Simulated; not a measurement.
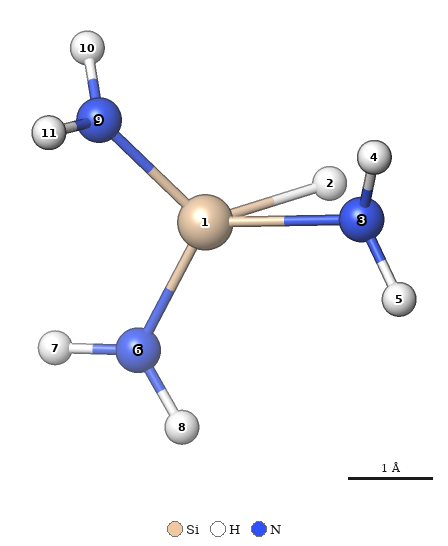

The structure as given in the input (ball-and-stick view, seen at a tilt; atoms are numbered from 1 in the order of the input).

**Geometry relaxation of SiN3H7 (part 1 of 2)**

- system: SiN3H7
- method: RKS PBE0/def2-SVP

The input holds or restrains some coordinates. It belongs to a series of runs on one base structure; here: pulled along the bonds that form and break, towards end B. Figures and captions count atoms from 1; the log counts them from 0 in places.

## Input file
```yaml
crystal:
  periodic: [false, false, false]
  atoms:
    - { symbol: Si, position_ang: [0.0, 0.0, 0.0] }
    - { symbol: H, position_ang: [0.8198, 0.0, 1.4434] }
    - { symbol: "N", position_ang: [1.9526, 0.0, 0.5176] }
    - { symbol: H, position_ang: [2.4509, -0.918, 0.3369] }
    - { symbol: H, position_ang: [2.4539, 0.918, 0.3453] }
    - { symbol: "N", position_ang: [-0.8572, 1.4851, -0.6061] }
    - { symbol: H, position_ang: [-1.8773, 1.43, -0.8888] }
    - { symbol: H, position_ang: [-0.3367, 2.4058, -0.6766] }
    - { symbol: "N", position_ang: [-0.8572, -1.4851, -0.6061] }
    - { symbol: H, position_ang: [-1.3922, -2.1014, 0.0704] }
    - { symbol: H, position_ang: [-0.8219, -1.7344, -1.6357] }
basis:
  gaussian: { orbitals: def2-SVP }
hamiltonian:
  xc: pbe0
relax:
  f_tol: 0.15
  max_steps: 25
  restrain:
    - { distance: [1, 2], at: 1.06, k: 30.0 }
    - { distance: [0, 1], at: 2.66, k: 30.0 }
    - { distance: [0, 2], at: 3.02, k: 30.0 }
output:
  orbitals: {}
```

Run on 2 threads of Arm Neoverse V2, 24 GiB of memory available, shared host.

Command:
```bash
dft run input.yaml --threads 2 --pin off --max-ram 3072MiB --backend cpu --events-out ev --progress --plain --runs-dir out
```

## What the program printed
```
The last accepted step is kept in [file] (removed where the run ends without a failure and the disk answers)
Engine: dft, aarch64-unknown-linux-gnu
Functional definition: PBE0
  parameter a = 0.25
  parameter kappa = 0.804
  parameter beta = 0.06672455060314922
  exchange = (1 - a)*pbe_x(kappa = kappa, mu = beta*pi^2/3) + a*exact_x
  correlation = pbe_c(beta = beta)
1040 factors; integrals over basis functions are off by at most 2.7e-4 eV
mean field evaluation 1: about -12432.1320 eV, gradient 7.8e1 eV
mean field evaluation 2: about -12416.7822 eV, gradient 1.1e2 eV
mean field evaluation 4: about -12444.5932 eV, gradient 8.1e0 eV
mean field evaluation 8: about -12444.7545 eV, gradient 1.5e-1 eV
mean field evaluation 16: about -12444.7546 eV, gradient 8.6e-5 eV
mean field -12444.75464239 eV, -457.3362977501 hartree, gradient 8.6e-5 eV, S^2 0.000000; 0 other end points of the search recorded, 0 dependent functions left out
the calculation of the forces begins
reference -12444.75467160 eV, -457.3362988235 hartree; 21, 21 occupied and 74, 74 virtual orbitals, 1040 factors
relax step   1: F+E_penalty+E_count = -12444.75464239 eV  Δ(F+E_penalty+E_count) = +0.000e0 eV  max|allowed force component| = 3.058e0 eV/Å  E_restraint = 32.43598318 eV  max|allowed force component, restraints' pulls added| = 4.553e1 eV/Å  Δτ_max = 0.0000 Å  (26 SCF iters, accepted)
  distance H 1 - N 2 = 1.4630 Å
  distance Si 0 - H 1 = 1.6600 Å
  distance Si 0 - N 2 = 2.0200 Å
these checks for a lower state are left out or cut short: starts, cluster_reference, orbital_swaps, neighbouring_geometries, increment
1040 factors; integrals over basis functions are off by at most 3.3e-4 eV
mean field -12444.08544967 eV, -457.3117053715 hartree, gradient 5.1e-5 eV, S^2 0.000000; 0 other end points of the search recorded, 0 dependent functions left out
[... from here on the field's lines of each further geometry are left out, up to the last ...]
relax step   2: F+E_penalty+E_count = -12444.08544967 eV  Δ(F+E_penalty+E_count) = +6.692e-1 eV  max|allowed force component| = 5.830e0 eV/Å  E_restraint = 17.85514158 eV  max|allowed force component, restraints' pulls added| = 3.273e1 eV/Å  Δτ_max = 0.1943 Å  (35 SCF iters, accepted)
relax step   3: F+E_penalty+E_count = -12443.60360150 eV  Δ(F+E_penalty+E_count) = +4.818e-1 eV  max|allowed force component| = 6.746e0 eV/Å  E_restraint = 7.36728956 eV  max|allowed force component, restraints' pulls added| = 2.029e1 eV/Å  Δτ_max = 0.1917 Å  (37 SCF iters, accepted)
relax step   4: F+E_penalty+E_count = -12444.27993059 eV  Δ(F+E_penalty+E_count) = -6.763e-1 eV  max|allowed force component| = 6.694e0 eV/Å  E_restraint = 1.31705735 eV  max|allowed force component, restraints' pulls added| = 8.703e0 eV/Å  Δτ_max = 0.1950 Å  (31 SCF iters, accepted)
relax step   5: F+E_penalty+E_count = -12445.71840283 eV  Δ(F+E_penalty+E_count) = -1.438e0 eV  max|allowed force component| = 4.147e0 eV/Å  E_restraint = 0.03246624 eV  max|allowed force component, restraints' pulls added| = 3.971e0 eV/Å  Δτ_max = 0.1945 Å  (31 SCF iters, accepted)
relax step   6: F+E_penalty+E_count = -12446.66118531 eV  Δ(F+E_penalty+E_count) = -9.428e-1 eV  max|allowed force component| = 1.702e0 eV/Å  E_restraint = 0.04826329 eV  max|allowed force component, restraints' pulls added| = 1.702e0 eV/Å  Δτ_max = 0.1946 Å  (30 SCF iters, accepted)
relax step   7: F+E_penalty+E_count = -12447.22257550 eV  Δ(F+E_penalty+E_count) = -5.614e-1 eV  max|allowed force component| = 1.998e0 eV/Å  E_restraint = 0.07012821 eV  max|allowed force component, restraints' pulls added| = 2.060e0 eV/Å  Δτ_max = 0.1942 Å  (28 SCF iters, accepted)
relax step   8: F+E_penalty+E_count = -12447.43156283 eV  Δ(F+E_penalty+E_count) = -2.090e-1 eV  max|allowed force component| = 1.107e0 eV/Å  E_restraint = 0.00519737 eV  max|allowed force component, restraints' pulls added| = 1.107e0 eV/Å  Δτ_max = 0.1948 Å  (29 SCF iters, accepted)
relax step   9: F+E_penalty+E_count = -12447.60687511 eV  Δ(F+E_penalty+E_count) = -1.753e-1 eV  max|allowed force component| = 1.266e0 eV/Å  E_restraint = 0.03044039 eV  max|allowed force component, restraints' pulls added| = 1.266e0 eV/Å  Δτ_max = 0.1950 Å  (28 SCF iters, accepted)
relax step  10: F+E_penalty+E_count = -12447.68703565 eV  Δ(F+E_penalty+E_count) = -8.016e-2 eV  max|allowed force component| = 9.120e-1 eV/Å  E_restraint = 0.01809841 eV  max|allowed force component, restraints' pulls added| = 9.120e-1 eV/Å  Δτ_max = 0.2000 Å  (28 SCF iters, accepted)
relax step  11: F+E_penalty+E_count = -12447.76222145 eV  Δ(F+E_penalty+E_count) = -7.519e-2 eV  max|allowed force component| = 9.764e-1 eV/Å  E_restraint = 0.01013863 eV  max|allowed force component, restraints' pulls added| = 9.764e-1 eV/Å  Δτ_max = 0.1947 Å  (28 SCF iters, accepted)
relax step  12: F+E_penalty+E_count = -12447.82547787 eV  Δ(F+E_penalty+E_count) = -6.326e-2 eV  max|allowed force component| = 1.002e0 eV/Å  E_restraint = 0.00988991 eV  max|allowed force component, restraints' pulls added| = 1.002e0 eV/Å  Δτ_max = 0.1901 Å  (28 SCF iters, accepted)
relax step  13: F+E_penalty+E_count = -12447.88640802 eV  Δ(F+E_penalty+E_count) = -6.093e-2 eV  max|allowed force component| = 5.906e-1 eV/Å  E_restraint = 0.00862638 eV  max|allowed force component, restraints' pulls added| = 3.743e-1 eV/Å  Δτ_max = 0.2000 Å  (28 SCF iters, accepted)
relax step  14: F+E_penalty+E_count = -12447.89915708 eV  Δ(F+E_penalty+E_count) = -1.275e-2 eV  max|allowed force component| = 5.724e-1 eV/Å  E_restraint = 0.00816723 eV  max|allowed force component, restraints' pulls added| = 2.166e-1 eV/Å  Δτ_max = 0.2000 Å  (27 SCF iters, accepted)
the calculation of the forces begins
reference -12447.90090288 eV, -457.4519206907 hartree; 21, 21 occupied and 74, 74 virtual orbitals, 1040 factors
relax step  15: F+E_penalty+E_count = -12447.90087499 eV  Δ(F+E_penalty+E_count) = -1.718e-3 eV  max|allowed force component| = 5.731e-1 eV/Å  E_restraint = 0.00821063 eV  max|allowed force component, restraints' pulls added| = 1.190e-1 eV/Å  Δτ_max = 0.1140 Å  (28 SCF iters, accepted)
  distance H 1 - N 2 = 1.0373 Å
  distance Si 0 - H 1 = 2.6641 Å
  distance Si 0 - N 2 = 3.0237 Å
1040 factors; integrals over basis functions are off by at most 6.7e-4 eV
mean field evaluation 128: about -12447.9009 eV, gradient 2.7e-5 eV
```

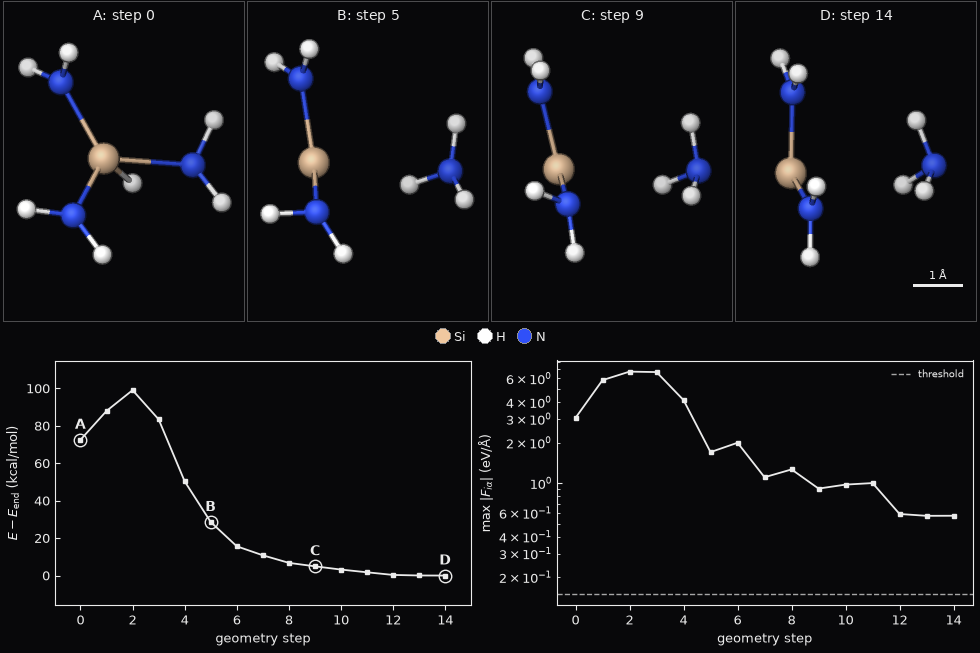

Frames of the restrained relaxation (ball-and-stick view, seen at a tilt) above the curves, on which the letters mark them (the first geometry is step 0 here and step 1 in the log).

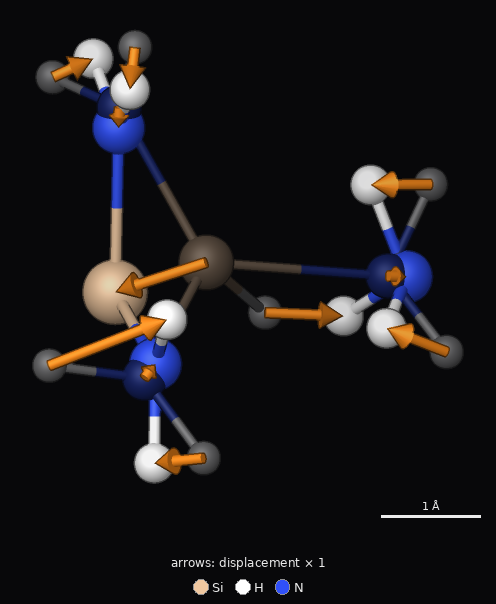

Start (faint) and end (solid) with the displacements as orange arrows, at true length (ball-and-stick view, seen at a tilt). The two geometries are laid on each other by the best rigid fit. The energy falls by 72.6 kcal/mol in 14 geometry steps. The largest force component goes from 3.1 to 0.57 eV/Å. The largest move after the best rigid fit is that of H7, 1.36 Å. Largest moves by element: H 1.36 Å, Si 1.04 Å, N 0.22 Å. Among the contacts that change: Si1–H2 1.660 → 2.664 Å, Si1–N3 2.020 → 3.024 Å, H2–N3 1.463 → 1.037 Å, Si1–N9 1.819 → 1.734 Å. New bonds form: H2–N3 (1.46 → 1.04 Å). Bonds break: Si1–H2 (1.66 → 2.66 Å), Si1–N3 (2.02 → 3.02 Å). Among the angles that change: H4–N3–H5 120.0° → 104.7°, N6–Si1–N9 109.5° → 100.0°, H10–N9–H11 120.0° → 112.2°. (Atoms are counted from 1 in the order of the input.)

```
mean field -12447.90087499 eV, -457.4519196657 hartree, gradient 2.1e-5 eV, S^2 0.000000; 1 other end points of the search recorded, 0 dependent functions left out
the calculation of the forces begins
reference -12447.90090288 eV, -457.4519206907 hartree; 21, 21 occupied and 74, 74 virtual orbitals, 1040 factors
Total energy: -12447.90090288 eV, -457.4519206907 hartree
Atom 0 at    -0.866238     0.063969     0.569775 Å, force    -0.105688     0.003846    -0.063951 eV/Å
Atom 1 at     1.629839     0.036373     1.500482 Å, force     0.453821    -0.034940    -0.523085 eV/Å
Atom 2 at     2.156120    -0.015948     0.608186 Å, force    -0.304197     0.034029     0.573106 eV/Å
Atom 3 at     1.797513    -0.850387     0.144356 Å, force     0.026213    -0.023065    -0.003071 eV/Å
Atom 4 at     1.800296     0.762677     0.053531 Å, force     0.035801     0.017455    -0.002647 eV/Å
Atom 5 at    -0.734182     1.335249    -0.604194 Å, force    -0.092847    -0.070705     0.058165 eV/Å
Atom 6 at    -0.750624     1.255075    -1.616953 Å, force     0.031811     0.017903     0.000837 eV/Å
Atom 7 at    -0.792612     2.298866    -0.297855 Å, force    -0.000475     0.055924    -0.044922 eV/Å
Atom 8 at    -0.852367    -1.316901    -0.478827 Å, force    -0.071502     0.085366     0.053766 eV/Å
Atom 9 at    -0.972727    -2.241766    -0.083997 Å, force    -0.013525    -0.055153    -0.041334 eV/Å
Atom 10 at    -0.880318    -1.327207    -1.494204 Å, force     0.040588    -0.030660    -0.006864 eV/Å
Dipole moment:    -0.352104    -0.025338    -0.524324 e Å
```

## Trajectory as extended XYZ (Å, eV, eV/Å), 15 frames, from step=1 to step=15
```
11
Properties=species:S:1:pos:R:3:forces:R:3 step=1 energy=-12444.75464
Si    0.0000    0.0000    0.0000   -1.7139  -0.3720   3.0582
H     0.8198    0.0000    1.4434   -2.4953  -0.1981   0.0926
N     1.9526    0.0000    0.5176    0.6507   0.2887  -2.4284
H     2.4509   -0.9180    0.3369    0.0630   1.4851  -0.1613
H     2.4539    0.9180    0.3453    0.1990  -1.4903  -0.0968
N    -0.8572    1.4851   -0.6061    1.1854  -0.3622  -0.5393
H    -1.8773    1.4300   -0.8888    1.9811   0.2696   0.2894
H    -0.3367    2.4058   -0.6766   -1.3768  -1.4680  -0.0081
N    -0.8572   -1.4851   -0.6061    0.8067   0.8583  -0.6141
H    -1.3922   -2.1014    0.0704    1.1605   0.9925  -1.4185
H    -0.8219   -1.7344   -1.6357   -0.4604  -0.0035   1.8265
11
Properties=species:S:1:pos:R:3:forces:R:3 step=2 energy=-12444.08545
Si   -0.1653   -0.0008   -0.1022    0.4137  -0.2849   5.8300
H     0.9255   -0.0014    1.5115   -0.4325  -0.1202  -1.8697
N     2.0098    0.0013    0.5817   -1.6375   0.1508  -1.0569
H     2.4564   -0.9117    0.3347    0.4299   1.0542   0.1208
H     2.4606    0.9123    0.3435    0.5907  -0.9889   0.1625
N    -0.8642    1.4950   -0.6188    0.1916   0.2043  -1.4341
H    -1.8692    1.4350   -0.8892    1.1816   0.5812  -0.0432
H    -0.3428    2.3993   -0.6765   -1.0611  -1.0616  -0.0363
N    -0.8643   -1.4946   -0.6179    0.0059   0.1715  -1.4796
H    -1.3861   -2.0972    0.0626    0.9261   0.7466  -1.1476
H    -0.8257   -1.7373   -1.6292   -0.6084  -0.4529   0.9542
11
Properties=species:S:1:pos:R:3:forces:R:3 step=3 energy=-12443.60360
Si   -0.3424   -0.0019   -0.1756    1.6174   0.0383   6.7461
H     1.0640   -0.0016    1.5377    2.7084  -0.0307  -3.3376
N     2.0583    0.0020    0.6674   -2.0629   0.0233   1.0633
H     2.4598   -0.9047    0.3388   -0.0544   1.1089   0.5956
H     2.4654    0.9061    0.3478    0.0872  -1.0068   0.6115
N    -0.8725    1.5017   -0.6382   -0.6953   1.3571  -2.2241
H    -1.8654    1.4428   -0.8923    0.2182   0.9346  -0.3851
H    -0.3488    2.3925   -0.6767   -0.7877  -0.6810  -0.0608
N    -0.8727   -1.5006   -0.6347   -1.0543  -1.3532  -2.0923
H    -1.3800   -2.0928    0.0538    0.6795   0.4667  -0.9181
H    -0.8311   -1.7435   -1.6278   -0.6562  -0.8571   0.0015
```

Run time: the PBE0/def2-SVP relaxation behind this (11 atoms in its input) took 31 s of wall time on 2 threads of Arm Neoverse V2. The machine was shared, so the time is rough. The program was a development build.
